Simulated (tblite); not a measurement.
## C$_{3}$H$_{5}$NO$_{3}$Si: frequency calculation

System: C$_{3}$H$_{5}$NO$_{3}$Si, SMILES N#C[SiH2]OCC(=O)O.
Method: GFN2-xTB harmonic vibrations, gas phase (tblite 0.8.0).

It belongs to a series of runs on one base structure; here: H on Si replaced by CN.

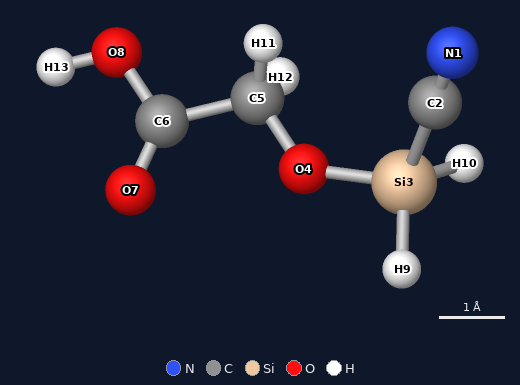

Fig. 1: The structure as given in the input (ball-and-stick view, seen at a tilt; atoms are numbered from 1 in the order of the input).

**Input**
```
{"job": {"kind": "ir", "xc": "GFN2-xTB", "basis": "xTB"}, "charge": 0, "multiplicity": 1}
N      2.607132     2.646046     0.517532
C      2.403925     1.520541     0.450856
Si     2.025121    -0.313632     0.322786
O      0.426708    -0.549136     0.332487
C     -0.604414    -0.058880    -0.451000
C     -1.943961    -0.533502     0.088194
O     -2.111481    -1.242538     1.034959
O     -2.944396    -0.045676    -0.656417
H      2.409098    -0.997491     1.540853
H      2.655619    -0.714773    -0.938194
H     -0.611455     1.038740    -0.462053
H     -0.515451    -0.405180    -1.488967
H     -3.800833    -0.344034    -0.308764
```

The first line tells a small driver script what to run in tblite; the rest is the geometry in Å.

Run as:
```bash
OMP_NUM_THREADS=1 python <driver script> task.json out
```

**What the program printed**
```
mode    cm-1     km/mol
  1      -5.2      2.02
  2      32.1      4.46
  3      72.3      4.15
  4     109.1      7.60
  5     158.2     11.87
  6     237.3      3.59
  7     260.3      5.83
  8     360.5      6.62
  9     395.2     17.75
 10     495.9     13.79
 11     530.8     93.87
 12     596.3     17.83
 13     601.9     34.41
 14     619.5     34.90
 15     648.2    187.23
 16     736.4    200.68
 17     747.1    217.81
 18     847.4    144.61
 19     885.5     71.61
 20     951.5     11.49
 21    1121.5    426.15
 22    1193.1      9.20
 23    1197.0    204.25
 24    1215.4     46.23
 25    1318.0     22.94
 26    1427.4     12.41
 27    1822.6    467.75
 28    2235.9    254.97
 29    2358.1     12.31
 30    2390.5    201.73
 31    2890.3     14.93
 32    2912.7     26.45
 33    3434.3     42.43
```

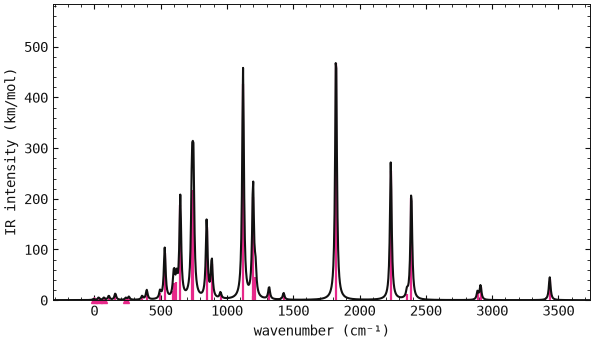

Fig. 2: Harmonic infrared spectrum, unscaled: sticks (degenerate modes added up, dark ones marked on the axis) with a Lorentzian envelope of 16 cm⁻¹ full width, scaled to the tallest stick. 33 modes from 5i to 3434 cm⁻¹, none imaginary beyond the noise of the force constants (under 8i cm⁻¹). The strongest line is at 1823 cm⁻¹ (468 km/mol).

**Summary**

| quantity | value |
| --- | --- |
| outcome | converged |
| total energy | −702.6612 eV |
| zero-point energy | 49.7520 kcal/mol |
| hardware | 1 CPU thread, shared host |
| wall time | 0.65 s |
| peak memory | 0.18 GiB |

Hardware used: one thread of Arm Neoverse N1. The machine was shared with other jobs.
